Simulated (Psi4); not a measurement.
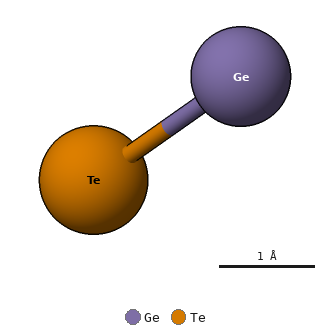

The structure as given in the input (ball-and-stick view, seen at an oblique angle). Sticks mark near contacts.

Run report: GeTe, property calculation

GeTe, SMILES [Ge][Te], computed with CASSCF/LANL2DZ, RHF, core potentials LANL2DZ (Psi4 1.11).

The program's output:
```
Psi4 1.11 release

   => Loading Basis Set <=

    Name: LANL2DZ
    Role: ORBITAL
    Keyword: BASIS

    !!!  WARNING: ECP capability is in beta. Please check occupations closely.  !!!

         ---------------------------------------------------------
                                   SCF
                              RHF Reference
                        1 Threads,   1525 MiB Core
         ---------------------------------------------------------

  ==> Geometry <==

    Molecular point group: c1
    Full point group: C_inf_v

    Geometry (in Angstrom), charge = 0, multiplicity = 1:

       Center              X                  Y                   Z               Mass
    ------------   -----------------  -----------------  -----------------  -----------------
         GE           0.000000000000     0.000000000000     0.000000000000    73.921177761000
         TE           0.000000000000     0.000000000000     2.340165000000   129.906222748000

  Running in c1 symmetry.

  Rotational constants: A = ************  B =      0.02370  C =      0.02370 [cm^-1]
  Rotational constants: A = ************  B =    710.38582  C =    710.38582 [MHz]
  Nuclear repulsion =    5.427075892546038

  Charge       = 0
  Multiplicity = 1
  Electrons    = 10
  Nalpha       = 5
  Nbeta        = 5

  ==> Algorithm <==

  SCF Algorithm Type is OUT_OF_CORE.
  DIIS enabled.
  MOM disabled.
  Fractional occupation disabled.
  Guess Type is SAD.
  Energy threshold   = 1.00e-08
  Density threshold  = 1.00e-08
  Integral threshold = 1.00e-12

  ==> Primary Basis <==

  Basis Set: LANL2DZ
    Blend: LANL2DZ
    Number of shells: 8
    Number of basis functions: 16
    Number of Cartesian functions: 16
    Spherical Harmonics?: false
    Max angular momentum: 1

  Core potential: LANL2DZ
    Number of shells: 8
    Number of ECP primitives: 41
    Number of ECP core electrons: 74
    Max angular momentum: 3

  ==> Integral Setup <==

  ==> DiskJK: Disk-Based J/K Matrices <==

    J tasked:                  Yes
    K tasked:                  Yes
    wK tasked:                  No
    Memory [MiB]:             1144
    Schwarz Cutoff:          1E-12

  Minimum eigenvalue in the overlap matrix is 7.5486716358E-02.
  Reciprocal condition number of the overlap matrix is 2.5843514971E-02.
    Using symmetric orthogonalization.

  ==> Pre-Iterations <==

  SCF Guess: Superposition of Atomic Densities via on-the-fly atomic UHF (no occupation information).

   -------------------------
    Irrep   Nso     Nmo
   -------------------------
     A         16      16
   -------------------------
    Total      16      16
   -------------------------

  ==> Iterations <==

                        Total Energy        Delta E     RMS |[F,P]|

   @RHF iter SAD:   -10.35364590590908   -1.03536e+01   0.00000e+00
   @RHF iter   1:   -11.46031854590191   -1.10667e+00   1.05217e-02 DIIS/ADIIS
   @RHF iter   2:   -11.46884118986532   -8.52264e-03   1.00168e-02 DIIS/ADIIS
   @RHF iter   3:   -11.49676104445718   -2.79199e-02   5.69790e-04 DIIS/ADIIS
   @RHF iter   4:   -11.49691858880371   -1.57544e-04   1.18839e-04 DIIS/ADIIS
   @RHF iter   5:   -11.49692913908347   -1.05503e-05   5.31693e-05 DIIS
   @RHF iter   6:   -11.49693190344436   -2.76436e-06   8.75588e-06 DIIS
   @RHF iter   7:   -11.49693198756305   -8.41187e-08   2.03584e-06 DIIS
   @RHF iter   8:   -11.49693199491717   -7.35412e-09   1.00990e-06 DIIS
   @RHF iter   9:   -11.49693199743954   -2.52237e-09   1.53773e-07 DIIS
   @RHF iter  10:   -11.49693199747398   -3.44453e-11   5.18627e-08 DIIS
   @RHF iter  11:   -11.49693199747872   -4.73932e-12   1.62968e-08 DIIS
   @RHF iter  12:   -11.49693199747922   -4.97380e-13   3.10580e-09 DIIS
  Energy and wave function converged.

  ==> Post-Iterations <==

    Orbital Energies [Eh]
    ---------------------

    Doubly Occupied:

       1A     -0.824872     2A     -0.564567     3A     -0.343378
       4A     -0.329735     5A     -0.329735

    Virtual:

       6A     -0.004298     7A     -0.004298     8A      0.126645
       9A      0.383032    10A      0.415229    11A      0.415229
      12A      0.512381    13A      0.513583    14A      0.513583
      15A     12.266304    16A     18.031287

    Final Occupation by Irrep:
              A
    DOCC [     5 ]
    NA   [     5 ]
    NB   [     5 ]

  @RHF Final Energy:   -11.49693199747922

   => Energetics <=

    Nuclear Repulsion Energy =              5.4270758925460383
    One-Electron Energy =                 -29.0634400168606284
    Two-Electron Energy =                  12.1394321268353718
    Total Energy =                        -11.4969319974792175

Computation Completed

Properties will be evaluated at   0.000000,   0.000000,   0.000000 [a0]

Properties computed using the SCF density matrix

 Multipole Moments:

 ------------------------------------------------------------------------------------
     Multipole            Electronic (a.u.)      Nuclear  (a.u.)        Total (a.u.)
 ------------------------------------------------------------------------------------

 L = 1.  Multiply by 2.5417464519 to convert [e a0] to [Debye]
 Dipole X            :         -0.0000000            0.0000000           -0.0000000
 Dipole Y            :          0.0000000            0.0000000            0.0000000
 Dipole Z            :        -27.4051791           26.5336256           -0.8715534
 Magnitude           :                                                    0.8715534

 ------------------------------------------------------------------------------------

	total time  =          1 seconds =       0.02 minutes
 MINTS: Wrapper to libmints.

   Calculation information:
      Number of threads:                 1
      Number of atoms:                   2
      Number of AO shells:               8
      Number of SO shells:               8
      Number of primitives:             12
      Number of atomic orbitals:        16
      Number of basis functions:        16

      Number of irreps:                  1
      Integral cutoff                 1.00e-12
      Number of functions per irrep: [  16 ]

 OEINTS: Overlap, kinetic, potential, dipole, and quadrupole integrals
         stored in file 35.

      Computing two-electron integrals...done
      Computed 2628 non-zero two-electron integrals.
        Stored in file 33.

         ---------------------------------------------------------
                Multi-Configurational Self-Consistent Field
                            (a 'D E T C I' module)

         ---------------------------------------------------------

   ==> Parameters <==

    EX LEVEL       =        4      H0 BLOCKSIZE  =     1000
    VAL EX LEVEL   =        0      H0 GUESS SIZE =     1000
    H0COUPLINGSIZE =        0      H0 COUPLING   =       NO
    MAXITER        =       12      NUM PRINT     =       20
    NUM ROOTS      =        1      ICORE         =        1
    PRINT LVL      =        1      FCI           =      YES
    R CONV         = 1.00e-07      MIXED         =      YES
    E CONV         = 1.00e-06      MIXED4        =      YES
    R4S            =       NO      REPL OTF      =       NO
    DIAG METHOD    =      SEM      FOLLOW ROOT   =        0
    PRECONDITIONER = DAVIDSON      UPDATE        = DAVIDSON
    S              =   0.0000      Ms0           =      YES
    GUESS VECTOR   =  H0BLOCK      OPENTYPE      =     NONE
    COLLAPSE SIZE  =        1      HD AVG        = EVANGELISTI
    MAX NUM VECS   =       13      REF SYM       =     AUTO
    IOPEN        =       NO

    EX ALLOW       =  1  1  1  1
    STATE AVERAGE  =  0(1.00)

   ==> CI Orbital and Space information <==

   ------------------------------------
               Space    Total     A
   ------------------------------------
                 Nso       16    16
                 Nmo       16    16
               Ndocc        5     5
               Nsocc        0     0
   ------------------------------------
               MCSCF Spaces
   ------------------------------------
         Frozen DOCC        0     0
     Restricted DOCC        3     3
              Active        3     3
     Restricted UOCC       10    10
         Frozen UOCC        0     0
   ------------------------------------

   ==> Setting up CI strings <==

    There are 3 alpha and 3 beta strings
    The CI space requires 9 (9.00E+00) determinants and 1 blocks

   ==> Setting up MCSCF integrals <==

  ==> DiskJK: Disk-Based J/K Matrices <==

    J tasked:                  Yes
    K tasked:                  Yes
    wK tasked:                  No
    Memory [MiB]:             1220
    Schwarz Cutoff:          1E-12

   ==> Starting MCSCF iterations <==

        Iter         Total Energy       Delta E   Orb RMS    CI RMS  NCI NORB
   @MCSCF  1:    -11.506475157781   -9.5432e-03  8.03e-03  1.85e-14    1    1  Initial CI
   @MCSCF  2:    -11.510493026446   -4.0179e-03  5.00e-03  1.48e-07    3    1  TS
   @MCSCF  3:    -11.511210259209   -7.1723e-04  2.38e-03  6.90e-07    3    1  TS
   @MCSCF  4:    -11.511367241612   -1.5698e-04  1.16e-03  8.92e-08    3    1  TS, DIIS
   @MCSCF  5:    -11.511407114421   -3.9873e-05  5.98e-04  3.08e-07    3    1  TS, DIIS
   @MCSCF  6:    -11.511422211729   -1.5097e-05  1.86e-04  2.24e-09    4    1  TS, DIIS
   @MCSCF  7:    -11.511423001196   -7.8947e-07  8.39e-05  4.44e-08    3    1  TS, DIIS
   @MCSCF  8:    -11.511423285671   -2.8448e-07  6.23e-06  2.96e-08    3    1  TS, DIIS
   @MCSCF  9:    -11.511423287589   -1.9181e-09  1.10e-06  4.68e-09    3    1  TS, DIIS

          @MCSCF has converged!

   @MCSCF Final Energy:  -11.511423287588812

   Computing CI Natural Orbitals

   ==> Starting CI iterations <==

    H0 Block Eigenvalue = -11.51142329

    Simultaneous Expansion Method (Block Davidson Method)
    Using 1 initial trial vectors

     Iter   Root       Total Energy       Delta E      C RMS

   @CI  0:     0    -11.511423287589   -3.0068E+00   6.0167E-15
    Warning: Norm of correction (root 0) is < 1.0E-13
   @CI  1:     0    -11.511423287589   0.0000E+00   3.3023E-15 c

   ==> Energetics <==

    SCF energy =          -11.496931997479217
    Total MCSCF energy =  -11.511423287588812

   ==> MCSCF root 0 information <==

    MCSCF Root 0 energy =   -11.511423287588812

   Active Space Natural occupation numbers:

         A   1.999600         A   1.901898         A   0.098502

   The 9 most important determinants:

    *   1   -0.975064  (    0,    0)  4AX 5AX
    *   2    0.221475  (    1,    1)  4AX 6AX
    *   3    0.014133  (    2,    2)  5AX 6AX
    *   4    0.000000  (    0,    2)  4AA 5AX 6AB
    *   5    0.000000  (    2,    0)  4AB 5AX 6AA
    *   6   -0.000000  (    1,    2)  4AA 5AB 6AX
    *   7   -0.000000  (    2,    1)  4AB 5AA 6AX
    *   8   -0.000000  (    0,    1)  4AX 5AA 6AB
    *   9   -0.000000  (    1,    0)  4AX 5AB 6AA

Properties will be evaluated at   0.000000,   0.000000,   0.000000 [a0]

Properties computed using the CASSCF density matrix

 Multipole Moments:

 ------------------------------------------------------------------------------------
     Multipole            Electronic (a.u.)      Nuclear  (a.u.)        Total (a.u.)
 ------------------------------------------------------------------------------------

 L = 1.  Multiply by 2.5417464519 to convert [e a0] to [Debye]
 Dipole X            :         -0.0000000            0.0000000           -0.0000000
 Dipole Y            :          0.0000000            0.0000000            0.0000000
 Dipole Z            :        -27.0655971           26.5336256           -0.5319714
 Magnitude           :                                                    0.5319714

 ------------------------------------------------------------------------------------

Properties will be evaluated at   0.000000,   0.000000,   0.000000 [a0]

Properties computed using the CASSCF density matrix

  Mulliken Charges: (a.u.)
   Center  Symbol    Alpha    Beta     Spin     Total
       1    GE     1.93023  1.93023  0.00000  0.13953
       2    TE     3.06977  3.06977  0.00000 -0.13953

   Total alpha =  5.00000, Total beta =  5.00000, Total charge =  0.00000
```

Standard output:
```
E = -11.511423288
CI CORRELATION ENERGY                              -0.0144912901
CI ROOT 0 CORRELATION ENERGY                       -0.0144912901
CI ROOT 0 TOTAL ENERGY                            -11.5114232876
CI TOTAL ENERGY                                   -11.5114232876
CURRENT CORRELATION ENERGY                         -0.0144912901
CURRENT ENERGY                                    -11.5114232876
CURRENT REFERENCE ENERGY                          -11.4969319975
DD SOLVATION ENERGY                                 0.0000000000
DETCI AVG DVEC NORM                                 0.0000000000
FCI CORRELATION ENERGY                             -0.0144912901
FCI TOTAL ENERGY                                  -11.5114232876
HF KINETIC ENERGY                                   3.6040311012
HF POTENTIAL ENERGY                               -15.1009630987
HF TOTAL ENERGY                                   -11.4969319975
HF VIRIAL RATIO                                     4.1900201953
MCSCF TOTAL ENERGY                                -11.5114232876
NUCLEAR REPULSION ENERGY                            5.4270758925
ONE-ELECTRON ENERGY                               -29.0634400169
PCM POLARIZATION ENERGY                             0.0000000000
PE ENERGY                                           0.0000000000
SCF ITERATION ENERGY                              -11.4969319975
SCF ITERATIONS                                     12.0000000000
SCF TOTAL ENERGY                                  -11.4969319975
TWO-ELECTRON ENERGY                                12.1394321268
```

The run was set up as follows.

The input (job.py):
```python
import psi4

psi4.set_memory(1600000000)
psi4.set_num_threads(1)
psi4.set_output_file('output.dat', False)

mol = psi4.geometry("""
0 1
Ge     0.000000     0.000000     0.000000
Te     0.000000     0.000000     2.340165
symmetry c1
no_reorient
no_com
""")

options = {'basis': 'LANL2DZ', 'reference': 'rhf', 'restricted_docc': [3], 'mcscf_type': 'conv', 'mcscf_algorithm': 'ts', 'mcscf_maxiter': 40, 'active': [3], 'scf_type': 'out_of_core', 'nat_orbs': True, 'mcscf_r_convergence': 0.0001, 'mcscf_e_convergence': 1e-07, 'df_basis_mp2': 'cc-pvtz-ri'}
psi4.set_options(options)

energy_value, wavefunction = psi4.energy("casscf", return_wfn=True)
psi4.oeprop(wavefunction, "MULLIKEN_CHARGES", title="CASSCF")
print('E =', round(energy_value, 9))
for k, v in sorted(psi4.core.scalar_variables().items()):
    print(f'{k:45s} {v:18.10f}')
```

Command:
```bash
python job.py
```

Key numbers:

- outcome: converged
- total energy: −11.511423 hartree
- SCF energy: −11.496932 hartree
- CASSCF energy: −11.511423 hartree
- correlation energy: −0.014491 hartree
- basis functions: 16
- hardware: 1 thread of Intel Xeon (Sapphire Rapids), 16 GiB of memory available, shared host
- wall time: 1.9 s
- peak memory: 0.19 GiB

Notes:

Settings noted for this run: scf_type set to out_of_core (from pk); df_basis_mp2 set to cc-pvtz-ri. Also noted for this run: active space taken by orbital order; may be a local solution.
